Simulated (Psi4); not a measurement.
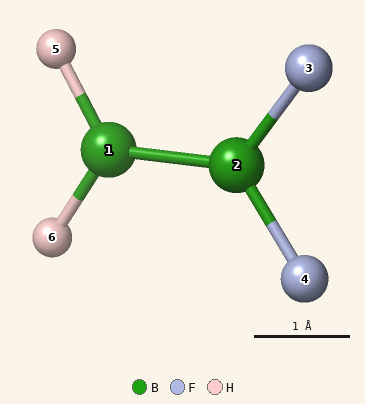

Figure 1. The structure (ball-and-stick view, seen at a tilt; atoms are numbered from 1 in the order of the input). Bond lengths as drawn: B–B 1.57 Å, B–F 1.42 Å and B–H 1.21 Å.

# Excited-state calculation of B2H2F2 (charge −2)

B2H2F2, charge −2, computed with CIS/d-aug-cc-pVDZ, UHF (Psi4 1.11).

The geometry is that of the parent species in another charge or spin state. The geometry comes from this level: GFN2-xTB.

### Output
```
Psi4 1.11 release

   => Loading Basis Set <=

    Name: D-AUG-CC-PVDZ
    Role: ORBITAL
    Keyword: BASIS

         ---------------------------------------------------------
                                   SCF
                              UHF Reference
                        1 Threads,   1525 MiB Core
         ---------------------------------------------------------

  ==> Geometry <==

    Molecular point group: c1
    Full point group: C1

    Geometry (in Angstrom), charge = -2, multiplicity = 1:

       Center              X                  Y                   Z               Mass
    ------------   -----------------  -----------------  -----------------  -----------------
         B           -0.328080000000     0.752540000000    -0.220650000000    11.009305360000
         B            0.279650000000    -0.638840000000     0.187100000000    11.009305360000
         F           -0.051890000000    -1.911440000000    -0.340810000000    18.998403162730
         F            1.272820000000    -0.892150000000     1.164420000000    18.998403162730
         H           -1.179650000000     0.888680000000    -1.067510000000     1.007825032230
         H            0.007150000000     1.801210000000     0.277450000000     1.007825032230

  Running in c1 symmetry.

  Rotational constants: A =      0.33646  B =      0.14837  C =      0.10297 [cm^-1]
  Rotational constants: A =  10086.92405  B =   4448.08529  C =   3086.85820 [MHz]
  Nuclear repulsion =   91.248502597413136

  Charge       = -2
  Multiplicity = 1
  Electrons    = 32
  Nalpha       = 16
  Nbeta        = 16

  ==> Algorithm <==

  SCF Algorithm Type is MEM_DF.
  DIIS enabled.
  MOM disabled.
  Fractional occupation disabled.
  Guess Type is SAD.
  Energy threshold   = 1.00e-06
  Density threshold  = 1.00e-06
  Integral threshold = 1.00e-12

  ==> Primary Basis <==

  Basis Set: D-AUG-CC-PVDZ
    Blend: D-AUG-CC-PVDZ
    Number of shells: 62
    Number of basis functions: 154
    Number of Cartesian functions: 166
    Spherical Harmonics?: true
    Max angular momentum: 2

   => Loading Basis Set <=

    Name: (D-AUG-CC-PVDZ AUX)
    Role: JKFIT
    Keyword: DF_BASIS_SCF

  ==> Integral Setup <==

  DFHelper Memory: AOs need 0.066 GiB; user supplied 1.118 GiB.
  SCF_SUBTYPE=INCORE selected. In-core MEM_DF algorithm will be used.
  Using in-core AOs.

  ==> MemDFJK: Density-Fitted J/K Matrices <==

    J tasked:                   Yes
    K tasked:                   Yes
    wK tasked:                   No
    Memory [MiB]:              1144
    Algorithm:                 Core
    Schwarz Cutoff:           1E-12
    Mask sparsity (%):       0.0084
    Fitting Condition:        1E-10

   => Auxiliary Basis Set <=

  Basis Set: (D-AUG-CC-PVDZ AUX)
    Blend: DEF2-UNIVERSAL-JKFIT
    Number of shells: 112
    Number of basis functions: 340
    Number of Cartesian functions: 404
    Spherical Harmonics?: true
    Max angular momentum: 4

  Minimum eigenvalue in the overlap matrix is 5.7356699291E-06.
  Reciprocal condition number of the overlap matrix is 4.8723027569E-07.
    Using symmetric orthogonalization.

  ==> Pre-Iterations <==

  SCF Guess: Superposition of Atomic Densities via on-the-fly atomic UHF (no occupation information).

   -------------------------
    Irrep   Nso     Nmo
   -------------------------
     A        154     154
   -------------------------
    Total     154     154
   -------------------------

  ==> Iterations <==

                           Total Energy        Delta E     RMS |[F,P]|

   @DF-UHF iter SAD:  -248.09066011189321   -2.48091e+02   0.00000e+00
   @DF-UHF iter   1:  -249.02870772176271   -9.38048e-01   4.06289e-03 DIIS/ADIIS
   @DF-UHF iter   2:  -245.42935221978354    3.59936e+00   6.59135e-03 DIIS/ADIIS
   @DF-UHF iter   3:  -249.12071889952921   -3.69137e+00   2.97170e-03 DIIS/ADIIS
   @DF-UHF iter   4:  -249.20699042167806   -8.62715e-02   1.99930e-03 DIIS/ADIIS
   @DF-UHF iter   5:  -249.40599774896737   -1.99007e-01   1.42965e-03 DIIS/ADIIS
   @DF-UHF iter   6:  -249.42722731196392   -2.12296e-02   1.01934e-03 DIIS/ADIIS
   @DF-UHF iter   7:  -249.44686059702275   -1.96333e-02   4.13276e-04 DIIS/ADIIS
   @DF-UHF iter   8:  -249.45055284429890   -3.69225e-03   1.03309e-04 DIIS/ADIIS
   @DF-UHF iter   9:  -249.45083203369390   -2.79189e-04   7.70622e-06 DIIS
   @DF-UHF iter  10:  -249.45083620927193   -4.17558e-06   1.41653e-06 DIIS
   @DF-UHF iter  11:  -249.45083644811743   -2.38846e-07   7.06995e-07 DIIS
  Energy and wave function converged.

  ==> Post-Iterations <==

   @Spin Contamination Metric:   3.552713679E-14
   @S^2 Expected:                0.000000000E+00
   @S^2 Observed:                3.552713679E-14
   @S   Expected:                0.000000000E+00
   @S   Observed:                0.000000000E+00

    Orbital Energies [Eh]
    ---------------------

    Alpha Occupied:

       1A    -26.214919     2A    -26.214610     3A     -7.644893
       4A     -7.540651     5A     -1.517491     6A     -1.481067
       7A     -0.719054     8A     -0.657847     9A     -0.621128
      10A     -0.584089    11A     -0.572787    12A     -0.536342
      13A     -0.524572    14A     -0.429867    15A     -0.410838
      16A      0.030346

    Alpha Virtual:

      17A      0.051794    18A      0.054707    19A      0.061302
      20A      0.062195    21A      0.062684    22A      0.065856
      23A      0.084082    24A      0.086454    25A      0.092565
      26A      0.095888    27A      0.119207    28A      0.120177
      29A      0.123144    30A      0.130075    31A      0.131307
      32A      0.134914    33A      0.141311    34A      0.145430
      35A      0.153107    36A      0.153567    37A      0.158993
      38A      0.163790    39A      0.166705    40A      0.179363
      41A      0.187738    42A      0.188596    43A      0.193608
      44A      0.212068    45A      0.212881    46A      0.215674
      47A      0.216504    48A      0.218601    49A      0.224173
      50A      0.224883    51A      0.228514    52A      0.231857
      53A      0.236038    54A      0.241473    55A      0.246025
      56A      0.256204    57A      0.257544    58A      0.283706
      59A      0.287020    60A      0.312631    61A      0.315431
      62A      0.353187    63A      0.393325    64A      0.403665
      65A      0.410501    66A      0.412129    67A      0.431668
      68A      0.436371    69A      0.445628    70A      0.448769
      71A      0.460695    72A      0.469820    73A      0.476277
      74A      0.525548    75A      0.531936    76A      0.558986
      77A      0.560498    78A      0.577093    79A      0.587794
      80A      0.595307    81A      0.598213    82A      0.645946
      83A      0.649355    84A      0.657502    85A      0.660937
      86A      0.675061    87A      0.689437    88A      0.715008
      89A      0.717568    90A      0.722394    91A      0.735508
      92A      0.740584    93A      0.768536    94A      0.792321
      95A      0.809785    96A      0.843352    97A      0.850803
      98A      0.870473    99A      0.871520   100A      0.887768
     101A      0.906149   102A      0.907291   103A      0.948804
     104A      1.004668   105A      1.014684   106A      1.075712
     107A      1.124673   108A      1.137578   109A      1.258054
     110A      1.309253   111A      1.321409   112A      1.322303
     113A      1.397616   114A      1.454448   115A      1.513370
     116A      1.567591   117A      1.624949   118A      1.761818
     119A      1.767807   120A      1.783163   121A      1.798657
     122A      1.814620   123A      1.878815   124A      1.902589
     125A      1.908693   126A      1.944896   127A      2.000068
     128A      2.045774   129A      2.052853   130A      2.058362
     131A      2.111893   132A      2.189817   133A      2.200492
     134A      2.202539   135A      2.317933   136A      2.516259
     137A      2.563755   138A      2.625878   139A      2.646500
     140A      2.733589   141A      2.799238   142A      2.979087
     143A      3.410955   144A      3.669979   145A      5.131861
     146A      5.144582   147A      5.194037   148A      5.194282
     149A      5.258328   150A      5.283033   151A      5.319181
     152A      5.323455   153A      5.328436   154A      5.469029

    Beta Occupied:

       1A    -26.214919     2A    -26.214610     3A     -7.644893
       4A     -7.540651     5A     -1.517491     6A     -1.481067
       7A     -0.719054     8A     -0.657847     9A     -0.621128
      10A     -0.584089    11A     -0.572787    12A     -0.536342
      13A     -0.524572    14A     -0.429867    15A     -0.410838
      16A      0.030346

    Beta Virtual:

      17A      0.051794    18A      0.054707    19A      0.061302
      20A      0.062195    21A      0.062684    22A      0.065856
      23A      0.084082    24A      0.086454    25A      0.092565
      26A      0.095888    27A      0.119207    28A      0.120177
      29A      0.123144    30A      0.130075    31A      0.131307
      32A      0.134914    33A      0.141311    34A      0.145430
      35A      0.153107    36A      0.153567    37A      0.158993
      38A      0.163790    39A      0.166705    40A      0.179363
      41A      0.187738    42A      0.188596    43A      0.193608
      44A      0.212068    45A      0.212881    46A      0.215674
      47A      0.216504    48A      0.218601    49A      0.224173
      50A      0.224883    51A      0.228514    52A      0.231857
      53A      0.236038    54A      0.241473    55A      0.246025
      56A      0.256204    57A      0.257544    58A      0.283706
      59A      0.287020    60A      0.312631    61A      0.315431
      62A      0.353187    63A      0.393325    64A      0.403665
      65A      0.410501    66A      0.412129    67A      0.431668
      68A      0.436371    69A      0.445628    70A      0.448769
      71A      0.460695    72A      0.469820    73A      0.476277
      74A      0.525548    75A      0.531936    76A      0.558986
      77A      0.560498    78A      0.577093    79A      0.587794
      80A      0.595307    81A      0.598213    82A      0.645946
      83A      0.649355    84A      0.657502    85A      0.660937
      86A      0.675061    87A      0.689437    88A      0.715008
      89A      0.717568    90A      0.722394    91A      0.735508
      92A      0.740584    93A      0.768536    94A      0.792321
      95A      0.809785    96A      0.843352    97A      0.850803
      98A      0.870473    99A      0.871520   100A      0.887768
     101A      0.906149   102A      0.907291   103A      0.948804
     104A      1.004668   105A      1.014684   106A      1.075712
     107A      1.124673   108A      1.137578   109A      1.258054
     110A      1.309253   111A      1.321409   112A      1.322303
     113A      1.397616   114A      1.454448   115A      1.513370
     116A      1.567591   117A      1.624949   118A      1.761818
     119A      1.767807   120A      1.783163   121A      1.798657
     122A      1.814620   123A      1.878815   124A      1.902589
     125A      1.908693   126A      1.944896   127A      2.000068
     128A      2.045774   129A      2.052853   130A      2.058362
     131A      2.111893   132A      2.189817   133A      2.200492
     134A      2.202539   135A      2.317933   136A      2.516259
     137A      2.563755   138A      2.625878   139A      2.646500
     140A      2.733589   141A      2.799238   142A      2.979087
     143A      3.410955   144A      3.669979   145A      5.131861
     146A      5.144582   147A      5.194037   148A      5.194282
     149A      5.258328   150A      5.283033   151A      5.319181
     152A      5.323455   153A      5.328436   154A      5.469029

    Final Occupation by Irrep:
              A
    DOCC [    16 ]
    SOCC [     0 ]
    NA   [    16 ]
    NB   [    16 ]

  @DF-UHF Final Energy:  -249.45083644811743

   => Energetics <=

    Nuclear Repulsion Energy =             91.2485025974131361
    One-Electron Energy =                -530.1185294142132989
    Two-Electron Energy =                 189.4191903686827629
    Total Energy =                       -249.4508364481174283

  UHF NO Occupations:
  HONO-2 :   14  A 2.0000000
  HONO-1 :   15  A 2.0000000
  HONO-0 :   16  A 2.0000000
  LUNO+0 :   17  A 0.0000000
  LUNO+1 :   18  A 0.0000000
  LUNO+2 :   19  A 0.0000000
  LUNO+3 :   20  A 0.0000000

Computation Completed

Properties will be evaluated at   0.000000,   0.000000,   0.000000 [a0]

Properties computed using the SCF density matrix

 Multipole Moments:

 ------------------------------------------------------------------------------------
     Multipole            Electronic (a.u.)      Nuclear  (a.u.)        Total (a.u.)
 ------------------------------------------------------------------------------------

 L = 1.  Multiply by 2.5417464519 to convert [e a0] to [Debye]
 Dipole X            :        -14.0181377           18.0917088            4.0735711
 Dipole Y            :         32.1992747          -41.5246907           -9.3254160
 Dipole Z            :         -9.5046149           12.1975774            2.6929625
 Magnitude           :                                                   10.5266050

 ------------------------------------------------------------------------------------

	total time  =          1 seconds =       0.02 minutes

******************************************************************************************
**********                               WARNING                                **********
**********       The names of excited state variables changed between 1.5       **********
**********     and 1.6. For a quick solution, remove the symmetry specifier     **********
**********   from the variable name. For full details, see 'Notes on Psivars'   **********
**********                        in the documentation.                         **********
******************************************************************************************

         ---------------------------------------------------------
                         TDSCF excitation energies
         ---------------------------------------------------------

  ==> Options <==

     Residual threshold  : 1.0000e-04
     Initial guess       : denominators
     Reference           : UHF
     Solver type         : TDA (Davidson)

  ==> Requested Excitations <==

      5 singlet states with A symmetry

  ==> Seeking the lowest 5 singlet states with A symmetry

                         Generalized Davidson Solver

  ==> Options <==

    Max number of iterations        = 60
    Eigenvector tolerance           = 1.0000e-04
    Max number of expansion vectors = 1000

  => Iterations <=
                           Max[D[value]]     Max[|R|]   # vectors
  DavidsonSolver iter   1:   2.64676e-03  3.84532e-03     20
  DavidsonSolver iter   2:   6.51490e-05  8.24138e-04     25
  DavidsonSolver iter   3:   1.08109e-06  2.00213e-04     30
  DavidsonSolver iter   4:   1.48492e-07  5.66336e-05     33      Converged

******************************************************************************************
**********                               WARNING                                **********
**********  Length-gauge rotatory strengths are **NOT** gauge-origin invariant  **********
******************************************************************************************

                                    Excitation Energy         Total Energy        Oscillator Strength             Rotatory Strength
     #   Sym: GS->ES (Trans)        au              eV              au          au (length)    au (velocity)    au (length)    au (velocity)
    ---- -------------------- --------------- --------------- --------------- --------------- --------------- --------------- ---------------
     1        A->A (1 A)       0.00010         0.00261        -249.45074       0.0000          0.0000         -0.0000         -0.0000
     2        A->A (1 A)       0.00130         0.03549        -249.44953       0.0467          1.9559          0.0008         -0.0044
     3        A->A (1 A)       0.00197         0.05362        -249.44887       0.0000          0.0000         -0.0000          0.0000
     4        A->A (1 A)       0.00205         0.05581        -249.44879       0.0000          0.0000         -0.0004          0.0003
     5        A->A (1 A)       0.00258         0.07023        -249.44826       0.0000          0.0000         -0.0000         -0.0000

Contributing excitations
Only contributions with abs(coeff) > 1.00e-01 will be printed:

Excited State    1 (1 A):   0.00010 au   474414.72 nm f = 0.0000
Alpha orbitals:
  Sums of squares: Xssq =  5.000000e-01
     16a (a) ->  17a (a)    0.546356 (29.850%)
     16a (a) ->  18a (a)    0.436837 (19.083%)
Beta orbitals:
  Sums of squares: Xssq =  5.000000e-01
     16a (b) ->  17a (b)   -0.546356 (29.850%)
     16a (b) ->  18a (b)   -0.436837 (19.083%)

Excited State    2 (1 A):   0.00130 au   34932.67 nm f = 0.0467
Alpha orbitals:
  Sums of squares: Xssq =  5.000000e-01
     16a (a) ->  17a (a)   -0.685082 (46.934%)
     16a (a) ->  18a (a)   -0.139605 ( 1.949%)
Beta orbitals:
  Sums of squares: Xssq =  5.000000e-01
     16a (b) ->  17a (b)   -0.685082 (46.934%)
     16a (b) ->  18a (b)   -0.139605 ( 1.949%)

Excited State    3 (1 A):   0.00197 au   23122.75 nm f = 0.0000
Alpha orbitals:
  Sums of squares: Xssq =  5.000000e-01
     16a (a) ->  20a (a)    0.386549 (14.942%)
     16a (a) ->  22a (a)    0.185918 ( 3.457%)
     16a (a) ->  23a (a)    0.562037 (31.589%)
Beta orbitals:
  Sums of squares: Xssq =  5.000000e-01
     16a (b) ->  20a (b)   -0.386549 (14.942%)
     16a (b) ->  22a (b)   -0.185918 ( 3.457%)
     16a (b) ->  23a (b)   -0.562037 (31.589%)

Excited State    4 (1 A):   0.00205 au   22214.07 nm f = 0.0000
Alpha orbitals:
  Sums of squares: Xssq =  5.000000e-01
     16a (a) ->  20a (a)    0.381699 (14.569%)
     16a (a) ->  22a (a)    0.182661 ( 3.337%)
     16a (a) ->  23a (a)    0.566442 (32.086%)
Beta orbitals:
  Sums of squares: Xssq =  5.000000e-01
     16a (b) ->  20a (b)    0.381699 (14.569%)
     16a (b) ->  22a (b)    0.182661 ( 3.337%)
     16a (b) ->  23a (b)    0.566442 (32.086%)

Excited State    5 (1 A):   0.00258 au   17652.92 nm f = 0.0000
Alpha orbitals:
  Sums of squares: Xssq =  5.000000e-01
     16a (a) ->  17a (a)    0.439968 (19.357%)
     16a (a) ->  18a (a)   -0.542008 (29.377%)
Beta orbitals:
  Sums of squares: Xssq =  5.000000e-01
     16a (b) ->  17a (b)   -0.439968 (19.357%)
     16a (b) ->  18a (b)    0.542008 (29.377%)

******************************************************************************************
**********                               WARNING                                **********
**********       The names of excited state variables changed between 1.5       **********
**********     and 1.6. For a quick solution, remove the symmetry specifier     **********
**********   from the variable name. For full details, see 'Notes on Psivars'   **********
**********                        in the documentation.                         **********
******************************************************************************************

    Psi4 run time: 0:00:04.07
```

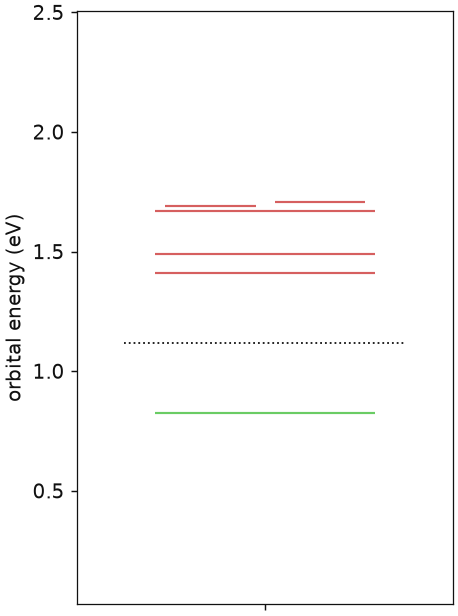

Figure 2. Orbital energies near the frontier (SCF reference); the dotted line parts filled from empty levels, and levels within 0.02 eV of each other stand side by side. Highest filled 0.83 eV, lowest empty 1.41 eV, 0.58 eV apart.

This output came from the following input.

### Input file (calc.dat)
```
memory 1.6 GB

molecule molecule1 {
  -2 1
  B     -0.328080     0.752540    -0.220650
  B      0.279650    -0.638840     0.187100
  F     -0.051890    -1.911440    -0.340810
  F      1.272820    -0.892150     1.164420
  H     -1.179650     0.888680    -1.067510
  H      0.007150     1.801210     0.277450
  symmetry c1
  no_reorient
  no_com
}

set globals {
  basis d-aug-cc-pVDZ
  reference uhf
  scf_type mem_df
  tdscf_states 5
  tdscf_tda true
}

energy("td-scf")
```

Launch command:
```bash
psi4 -n 1 calc.dat calc.out
```

### Summary

| quantity | value |
| --- | --- |
| outcome | converged |
| total energy | −249.450836 hartree |
| basis functions | 154 |
| HOMO of the SCF reference | 0.83 eV |
| LUMO of the SCF reference | 1.41 eV |
| hardware | 1 thread of Intel Xeon (Granite Rapids), 64 GiB of memory available, shared host |
| wall time | 5.1 s |
| peak memory | 0.3 GiB |

### Remarks

The record of the run, not the program, notes: unbound anion.
